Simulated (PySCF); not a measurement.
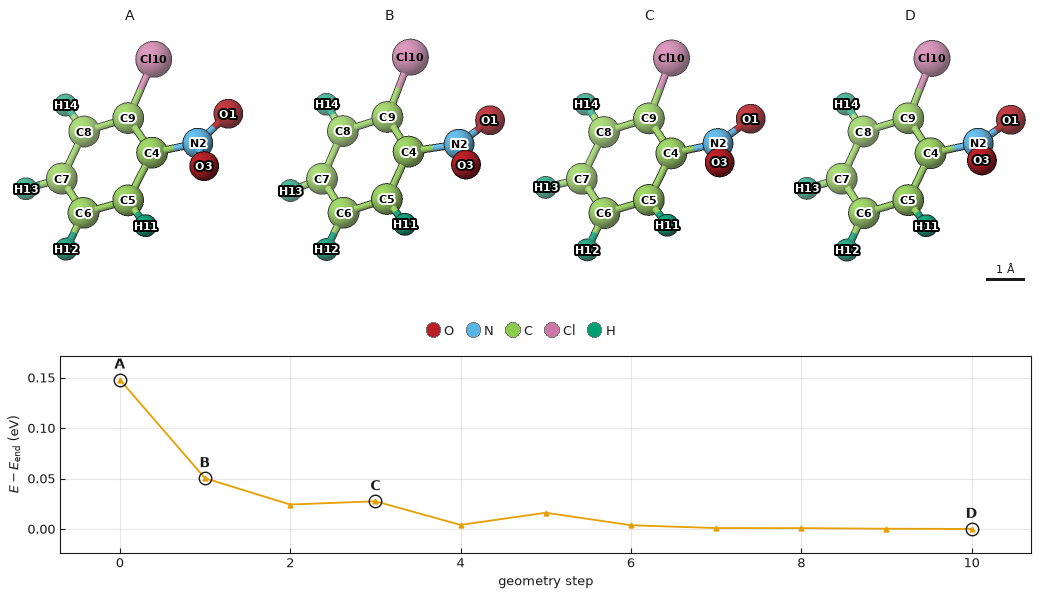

Frames of a relaxation of C$_{6}$H$_{4}$ClNO$_{2}$, marked on the history of the run. A ball-and-stick model, seen at a tilt.

The start comes from GFN2-xTB. Its atoms were then displaced at random by about 0.01 Å.

Method: PySCF 2.14.0, density-fitted response routines, PBE0-D3(BJ)/def2-TZVP geometry optimisation, gas phase. 

> What happens along the run?

The largest move after the best rigid fit is that of O1, 0.21 Å. Largest moves by element: O 0.21 Å, Cl 0.06 Å, H 0.05 Å, C 0.04 Å, N 0.01 Å. Near-neighbour distances that change, for instance: N2–C4 1.410 → 1.465 Å, C4–C5 1.424 → 1.386 Å, C7–H13 1.118 → 1.083 Å, C4–C9 1.414 → 1.393 Å. Among the angles between lasting bonds that change: C5–C4–C9 118.1° → 120.9°, C4–C9–Cl10 121.0° → 123.5°, N2–C4–C9 124.8° → 122.7°. The energy falls by 0.148 eV in 10 geometry steps. The run took 5.1 min on 2 threads of AMD EPYC 7R13 Processor, on a shared host. From step 0 to 1: O1 moves most (0.25 Å), energy −0.098 eV. From step 1 to 3: H13 moves most (0.25 Å), energy −0.023 eV. From step 3 to 10: O and H atoms move most (0.08 Å), energy −0.027 eV.

| step | E − E(0), eV |
| --- | --- |
| 0 | 0.0000 |
| 1 | -0.0977 |
| 2 | -0.1238 |
| 3 | -0.1206 |
| 4 | -0.1440 |
| 5 | -0.1319 |
| 6 | -0.1443 |
| 7 | -0.1472 |
| 8 | -0.1472 |
| 9 | -0.1478 |
| 10 | -0.1480 |
